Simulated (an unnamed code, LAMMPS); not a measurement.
# How settings change the result for free surface of ionic liquid triethylsulfonium formate with water at 260 K (81 atoms), part 3 of 4

One fixed geometry of free surface of ionic liquid triethylsulfonium formate with water at 260 K (81 atoms) is solved on a ladder of settings. A setting counts as converged where the r.m.s. difference of forces stays under 1 % of the r.m.s. force.

unnamed code; Kohn-Sham DFT, PBE+D4, PAW (set soft_2), plane waves.

The cell: 21 C, 3 S, 50 H and 7 O. The network of contacts between molecules at the start is that of the classical potential that made the cell. Beside vacuum, support functions can miss their usual error bounds without a warning. Only the Γ point is sampled, in a cell whose shortest periodic width is 8 Å.

So far. Step 7 (Functional LDA (no dispersion)): Forces differ from the reference by 245 meV/Å r.m.s., 30 % of their size; the gap by +0.061 eV. Step 8 (Dispersion D3(BJ)): Forces differ from the reference by 2.6 meV/Å r.m.s., 0.32 % of their size.

## (9) Cutoff 350 eV

The basis is cut, and this run measures the price in accuracy. It goes from 420 to 350 eV.

This step: Kohn-Sham DFT, PBE+D4, PAW (set soft_2), plane waves (unnamed code).

Input file input.yaml:

```yaml
crystal:
  lattice:
    - [8.39065, 0.0, 0.0]
    - [0.0, 8.39065, 0.0]
    - [0.0, 0.0, 21.10407]
  atoms:
    [... the 81 atom lines of step 3 ...]
kpoints:
  mp_grid: { grid: [1, 1, 1] }
hamiltonian:
  xc: pbe
  dispersion: d4
scf:
  occupations: { method: fixed }
output:
  forces: true
  populations: true
  dos:
    method: { smearing: { sigma: 0.15 } }
    de: 0.1
    projected: { site_lists: { C: [C], H: [H], O: [O], S: [S] } }
  eigenvalues: true
basis:
  ecutwfc: "350 eV"
```

On the command line:

```sh
> dft run input.yaml --threads 4 --pin off --max-ram 8192MiB --backend cpu --events-out ev --progress --plain --runs-dir out
```

Numbers of over 12 decimals in the logs are rounded to 6 here.

What it wrote:

```text
Warning: basis.ecutwfc = 350 eV is below the records' recommended 420 eV, and the density's cutoff is lower with it unless basis.ecutrho_ratio is high enough to keep the records' density cutoff: compare with a run at a higher cutoff
[...]
Crystal: 81 atoms, lattice volume = 1485.790 Å³
Basis set: ecut = 350 eV, 22053 PW (Γ), exchange–correlation on 108×108×270 points (8 copies of the dense FFT grid, shifted against one another)
Bands: 178, of which v1, the nominal top of the filled ones, is band 97 counted from 1 (96 counted from 0)
Symmetry: 1 space group operations
[...]
k-points: 1
[...]
SCF iter   1: F=—  HF=-12745.512076 eV  |F-HF|=—  |Δ(HF+E_count)|=         —  Δρ=5.23e-3  dr2=1.24e0  ethr=1.77e-3  ⟨swp⟩=5.0  Hψ=654  notcnv=0  defer=78
[...]
SCF iter   9: F=—  HF=-12745.055939 eV  |F-HF|=—  |Δ(HF+E_count)|=   1.30e-6  Δρ=5.96e-6  dr2=3.28e-7  ethr=1.78e-9  ⟨swp⟩=2.0  Hψ=202  notcnv=0  defer=73
SCF iter  10: F=-12745.055939 eV  HF=-12745.055939 eV  |F-HF|=2.60e-8  |Δ(HF+E_count)|=   2.38e-7  Δρ=1.83e-6  dr2=3.25e-8  ethr=5.15e-11  ⟨swp⟩=19.0  Hψ=1422  notcnv=0
SCF 1 converged in 10 iterations: F = -12745.055939 eV  dr2 = 3.25e-8
[...]
SCF converged after 10 iterations
Free energy (F): -12745.055939 eV
[...]
Internal energy: -12745.055939 eV  (E = F + TS)
E sigma→0 (E₀):  -12745.055939 eV
Fermi energy:    -1.470016 eV
[...]
Σ components = -12745.055939   (vs F -12745.055939, Δ=0.00e0)
--- Forces (eV/Å), atoms counted from 1 ---
  atom   1  C      1.96698619    -0.01680103     1.63603764
  atom   2  C     -1.81888115     0.38992713    -0.52375991
  atom   3  S      1.02587288     0.16123279    -0.66828419
  atom   4  C     -0.82215629     1.65708356    -0.54318366
[...]
atom  81  H     -0.21153351    -0.47689346     0.68855587
  max |Σ_I F_I| component: 5.90e-5 eV/Å
--- Band table (eV) ---
[...]
--- Löwdin populations: 81 sites ---
  site symbol       q [e]
     0      C      4.4598
     1      C      4.3188
     2      S      5.2102
[...]
80      H      0.6173
  spilling = 0.014678 (of n_electrons = 194.000000)
```

Elapsed: 8.2 s, on 4 threads of Arm Neoverse V2, shared host; peak memory 1 GiB.

The program notes that the cutoff lies under the one recommended for these potentials.

Forces differ from the reference by 25 meV/Å r.m.s., 3.0 % of their size, over a tolerance of 1 %; the energy by +21 meV/atom.

## (10) Cutoff 250 eV

A lower cutoff means fewer plane waves; the question is what that does to the forces. It goes from 420 to 250 eV.

input.yaml, the sections that differ from step 9:

```yaml
output:
  forces: true
  populations: intrinsic
  dos:
    method: { smearing: { sigma: 0.08 } }
    de: 0.1
    projected: { site_lists: { C: [C], H: [H], O: [O], S: [S] } }
  eigenvalues: true
basis:
  ecutwfc: "250 eV"
# crystal, kpoints, hamiltonian, scf: as in step 9
```

What it wrote:

```text
[...]
Crystal: 81 atoms, lattice volume = 1485.790 Å³
Basis set: ecut = 250 eV, 13395 PW (Γ), exchange–correlation on 90×90×240 points (8 copies of the dense FFT grid, shifted against one another)
Bands: 178, of which v1, the nominal top of the filled ones, is band 97 counted from 1 (96 counted from 0)
Symmetry: 1 space group operations
[...]
k-points: 1
[...]
SCF iter   1: F=—  HF=-12719.329009 eV  |F-HF|=—  |Δ(HF+E_count)|=         —  Δρ=1.83e-2  dr2=2.12e0  ethr=1.77e-3  ⟨swp⟩=5.0  Hψ=653  notcnv=0  defer=77
[...]
SCF iter  10: F=-12718.883177 eV  HF=-12718.883177 eV  |F-HF|=4.80e-8  |Δ(HF+E_count)|=   9.66e-8  Δρ=2.12e-6  dr2=4.50e-8  ethr=5.15e-11  ⟨swp⟩=20.0  Hψ=1392  notcnv=0
SCF 1 converged in 10 iterations: F = -12718.883177 eV  dr2 = 4.50e-8
[...]
SCF converged after 10 iterations
Free energy (F): -12718.883177 eV
[...]
Internal energy: -12718.883177 eV  (E = F + TS)
E sigma→0 (E₀):  -12718.883177 eV
Fermi energy:    -1.469319 eV
[...]
--- Forces (eV/Å), atoms counted from 1 ---
  atom   1  C      2.39217202     0.13837942     1.83411136
  atom   2  C     -2.30574397     0.19660631    -0.66250658
  atom   3  S      1.08101301     0.20530208    -0.61513799
  atom   4  C     -0.56850914     1.30290640    -0.52379721
  atom   5  C     -0.95521541    -0.29320375     1.09493919
  atom   6  C     -0.10329321    -2.53033389     0.75993730
  atom   7  C     -0.33322721    -1.66563778     0.66903101
  atom   8  H      0.76352643    -0.44073254     0.53849182
  atom   9  H     -0.15733217     0.57200620    -0.05879046
  atom  10  H      0.49243146     0.25033731    -0.22433999
  atom  11  H     -0.92418159     0.72054451    -0.14639897
  atom  12  H     -0.41937887    -0.63134318    -0.57504705
  atom  13  H     -1.03113544    -1.56523193     1.05189394
  atom  14  H      0.96345124    -0.15803042    -1.65056550
[...]
atom  80  H     -0.29391071    -0.26797040    -0.90475993
  atom  81  H     -0.24990158    -0.59950255     0.84800245
  max |Σ_I F_I| component: 2.06e-5 eV/Å
--- Band table (eV) ---
[...]
--- intrinsic populations: 81 sites ---
  site symbol       q [e]
     0      C      4.5411
     1      C      4.3871
     2      S      5.2562
[...]
80      H      0.6172
  spilling = 0.000000 (of n_electrons = 194.000000)
```

Elapsed: 5.6 s, on 4 threads; peak memory 0.72 GiB; 21 s of CPU time.

Forces differ from the reference by 153 meV/Å r.m.s., 18 % of their size, far over a tolerance of 1 %; the energy by +344 meV/atom and the gap by +0.018 eV. The setting is coarser than the default on purpose.

## (11) Functional BLYP+D4

BLYP pairs Becke exchange with LYP correlation, a common choice for molecules and liquids; it tends to underbind solids. Besides, the parameters of the dispersion term change with the functional.

This step: Kohn-Sham DFT, BLYP+D4, PAW (set soft_2), plane waves (unnamed code).

input.yaml, the sections that differ from step 10:

```yaml
hamiltonian:
  xc: blyp
  dispersion: d4
output:
  forces: true
  populations: true
  dos:
    method: { smearing: { sigma: 0.15 } }
    de: 0.1
    projected: { site_lists: { C: [C], H: [H], O: [O], S: [S] } }
  eigenvalues: true
# crystal, kpoints, scf: as in step 10
# basis: removed
```

What it wrote:

```text
[...]
Crystal: 81 atoms, lattice volume = 1485.790 Å³
Basis set: ecut = 420 eV, 28931 PW (Γ), exchange–correlation on 120×120×288 points (8 copies of the dense FFT grid, shifted against one another)
Bands: 178, of which v1, the nominal top of the filled ones, is band 97 counted from 1 (96 counted from 0)
Symmetry: 1 space group operations
[...]
k-points: 1
[...]
SCF iter   1: F=—  HF=-12792.343054 eV  |F-HF|=—  |Δ(HF+E_count)|=         —  Δρ=1.08e-2  dr2=2.11e0  ethr=1.77e-3  ⟨swp⟩=9.0  Hψ=958  notcnv=0  defer=77
[...]
SCF iter  10: F=—  HF=-12794.276142 eV  |F-HF|=—  |Δ(HF+E_count)|=   6.51e-7  Δρ=5.39e-6  dr2=2.82e-7  ethr=1.12e-9  ⟨swp⟩=3.0  Hψ=201  notcnv=0  defer=76
SCF iter  11: F=-12794.276142 eV  HF=-12794.276142 eV  |F-HF|=1.69e-8  |Δ(HF+E_count)|=   1.68e-8  Δρ=1.66e-6  dr2=2.12e-8  ethr=5.15e-11  ⟨swp⟩=22.0  Hψ=1527  notcnv=0
SCF 1 converged in 11 iterations: F = -12794.276142 eV  dr2 = 2.12e-8
[...]
SCF converged after 11 iterations
Free energy (F): -12794.276142 eV
[...]
Internal energy: -12794.276142 eV  (E = F + TS)
E sigma→0 (E₀):  -12794.276142 eV
Fermi energy:    -1.315437 eV
[...]
Σ components = -12794.276142   (vs F -12794.276142, Δ=0.00e0)
--- Forces (eV/Å), atoms counted from 1 ---
  atom   1  C      2.22665985     0.03669538     1.67756536
  atom   2  C     -1.84665201     0.63651416    -0.95889545
  atom   3  S      0.92101299     0.25076006    -0.27929023
  atom   4  C     -0.93019255     1.26468243    -0.86970305
[...]
atom  81  H     -0.22306061    -0.54466307     0.73787457
  max |Σ_I F_I| component: 6.20e-5 eV/Å
--- Band table (eV) ---
[...]
--- Löwdin populations: 81 sites ---
  site symbol       q [e]
     0      C      4.4352
     1      C      4.3014
     2      S      5.2057
[...]
80      H      0.6196
  spilling = 0.015109 (of n_electrons = 194.000000)
```

Elapsed: 11 s, on 4 threads; peak memory 1.2 GiB.

Forces differ from the reference by 126 meV/Å r.m.s., 15 % of their size; the gap by +0.017 eV.

## (12) Another setting: hamiltonian.xc = "revpbe" and magnetization.spin_polarized = true

This functional strengthens the gradient correction of exchange, which tends to weaken binding against PBE. Changed here: hamiltonian.xc = "revpbe" and magnetization.spin_polarized = true.

This step: Kohn-Sham DFT, revPBE+D4, PAW (set soft_2), plane waves (unnamed code).

input.yaml: that of step 11 with these lines changed.

```diff
@@ -10,3 +10,3 @@
 hamiltonian:
-  xc: blyp
+  xc: revpbe
   dispersion: d4
@@ -22 +22,3 @@
   eigenvalues: true
+magnetization:
+  spin_polarized: true
```

What it wrote:

```text
[...]
Crystal: 81 atoms, lattice volume = 1485.790 Å³
Basis set: ecut = 420 eV, 28931 PW (Γ), exchange–correlation on 120×120×288 points (8 copies of the dense FFT grid, shifted against one another)
Bands: 178, of which v1, the nominal top of the filled ones, is band 97 counted from 1 (96 counted from 0)
Symmetry: 1 space group operations
[...]
k-points: 1
[...]
SCF iter   1: F=—  HF=-12837.437768 eV  |F-HF|=—  |Δ(HF+E_count)|=         —  Δρ=4.49e-2 (↑4.49e-2 ↓4.49e-2)  dr2=1.39e2  dr2_m=0.00e0  M=0.000 μB ∫|m|=0.000 μB  β_m=0.30  ethr=3.10e-3  ⟨swp⟩=4.0  Hψ=650  notcnv=0  defer=74
[...]
spin=Collinear: Resta preconditioning applied to the charge; magnetization (m = ρ↑ − ρ↓) channel mixes plain (no charge-response kernel on spin).
SCF iter   2: F=—  HF=-12803.310680 eV  |F-HF|=—  |Δ(HF+E_count)|=    3.41e1  Δρ=2.45e-2 (↑2.45e-2 ↓2.45e-2)  dr2=3.31e1  dr2_m=0.00e0  M=0.000 μB ∫|m|=0.000 μB  β_m=0.42  ethr=3.10e-3  ⟨swp⟩=4.0  Hψ=368  notcnv=0  defer=77
SCF iter   3: F=—  HF=-12794.028441 eV  |F-HF|=—  |Δ(HF+E_count)|=    9.28e0  Δρ=9.25e-3 (↑9.25e-3 ↓9.25e-3)  dr2=3.13e0  dr2_m=0.00e0  M=0.000 μB ∫|m|=0.000 μB  β_m=0.53  ethr=3.10e-3  ⟨swp⟩=3.0  Hψ=303  notcnv=0  defer=78
[...]
SCF iter  11: F=—  HF=-12793.394308 eV  |F-HF|=—  |Δ(HF+E_count)|=   2.90e-6  Δρ=2.81e-6 (↑2.81e-6 ↓2.81e-6)  dr2=3.23e-7  dr2_m=0.00e0  M=0.000 μB ∫|m|=0.000 μB  β_m=0.51  ethr=1.66e-9  ⟨swp⟩=2.0  Hψ=197  notcnv=0  defer=75
SCF iter  12: F=-12793.394309 eV  HF=-12793.394309 eV  |F-HF|=5.03e-8  |Δ(HF+E_count)|=   3.81e-7  Δρ=1.21e-6 (↑1.21e-6 ↓1.21e-6)  dr2=6.05e-8  dr2_m=0.00e0  M=0.000 μB ∫|m|=0.000 μB  ethr=5.15e-11  ⟨swp⟩=19.0  Hψ=1480  notcnv=0
SCF 1 converged in 12 iterations: F = -12793.394309 eV  dr2 = 6.05e-8
[...]
SCF converged after 12 iterations
Magnetization: 0.0000 μB (97.0000 up, 97.0000 down)
Absolute magnetization: 0.0000 μB (∫|ρ↑−ρ↓|)
[...]
Per-site moments (μB) at R_I (Å): [(0.0, 0.447733), (0.0, 0.441060), (0.0, 0.723512), (0.0, 0.431904), (0.0, 0.444237), (0.0, 0.450674), (0.0, 0.449434), (0.0, 0.447733), [...]
Free energy (F): -12793.394309 eV
[...]
Internal energy: -12793.394309 eV  (E = F + TS)
E sigma→0 (E₀):  -12793.394309 eV
Fermi energy:    -1.323833 eV
[...]
Σ components = -12793.394309   (vs F -12793.394309, Δ=0.00e0)
--- Forces (eV/Å), atoms counted from 1 ---
  atom   1  C      2.14145060     0.01437834     1.70236133
  atom   2  C     -1.94145137     0.39899199    -0.73061508
  atom   3  S      1.01776633     0.21817126    -0.53531886
  atom   4  C     -0.80050007     1.47636010    -0.66977271
[...]
atom  81  H     -0.21266732    -0.52612285     0.78663540
  max |Σ_I F_I| component: 5.47e-5 eV/Å
--- Band table (eV) ---
[...]
--- Löwdin populations: 81 sites ---
  site symbol       q [e]    m [muB]
     0      C      4.4483     0.0000
     1      C      4.3126     0.0000
     2      S      5.2122     0.0000
[...]
80      H      0.6188     0.0000
  spilling = 0.015187 (of n_electrons = 194.000000)
```

It took 11 s on 4 threads; peak memory 1.5 GiB.

The program notes that spin was on with no starting moments.

Forces differ from the reference by 61 meV/Å r.m.s., 7.3 % of their size; the gap by -0.027 eV. The run ended on the unpolarised solution; from a start without moments that doesn't show that none is preferred.

## (13) The ladder side by side

Each row is set against the plane-wave reference (Kohn-Sham DFT, PBE+D4, PAW (set soft_2), plane waves; r.m.s. force component 0.828 eV/Å). Energies are set beside the reference only for runs with its functional, potentials and electron count. Times are for 4 threads of Arm Neoverse V2, shared host. The reference's time includes ELF and grids, which some other runs skip.

| run | Δ force, r.m.s. (meV/Å) | share of r.m.s. force (%) | Δ energy (meV/atom) | Δ gap (eV) | cycles | time | host memory (GiB) |
| --- | --- | --- | --- | --- | --- | --- | --- |
| reference | - | - | - | - | 10 | 11 s | 1.2 |
| support functions medium | 6.05 | 0.731 | -3.69 | -1.0e-4 | 18 | 1.9 min | 3.1 |
| functional PBEsol+D4 | 123 | 14.8 | - | 0.028 | 10 | 9.7 s | 1.2 |
| isolated slab (cell lengthened by the program) | 11.7 | 1.42 | 0.233 | -0.302 | 10 | 37 s | 2.6 |
| functional LDA (no dispersion) | 245 | 29.5 | - | 0.0609 | 10 | 8.5 s | 1.1 |
| dispersion D3(BJ) | 2.65 | 0.320 | - | 0 | 10 | 9 s | 1.2 |
| cutoff 350 eV | 25.2 | 3.04 | 21.2 | 0.0031 | 10 | 8.2 s | 1.0 |
| cutoff 250 eV | 153 | 18.5 | 344 | 0.018 | 10 | 5.6 s | 0.72 |
| functional BLYP+D4 | 126 | 15.2 | - | 0.0169 | 11 | 11 s | 1.2 |
| hamiltonian.xc = "revpbe" and magnetization.spin_polarized = true § | 60.5 | 7.31 | - | -0.0266 | 12 | 11 s | 1.5 |

§ No starting moments were typed, so this run doesn't test for magnetism.

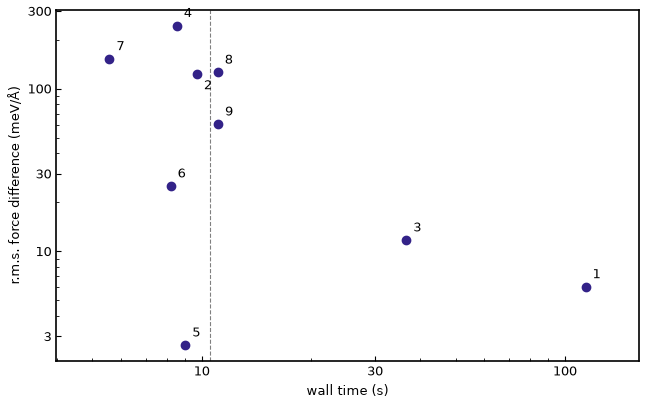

Force difference from the reference against wall time; the dashed line marks the reference's time. Points: 1 support functions medium; 2 functional PBEsol+D4; 3 isolated slab (cell lengthened by the program); 4 functional LDA (no dispersion); 5 dispersion D3(BJ); 6 cutoff 350 eV; 7 cutoff 250 eV; 8 functional BLYP+D4; 9 hamiltonian.xc = "revpbe" and magnetization.spin_polarized = true.

[end of part 3 of 4]

[Logs are printed without paths, hosts, clocks, repeated set-up lines and the standing remarks that a program may print on its own settings, such as how far it seeks lower states.]

[Hosts, paths, dates, database ids (printed as entryN), source tags and the programs' standing remarks are cut or masked in the printed files.]
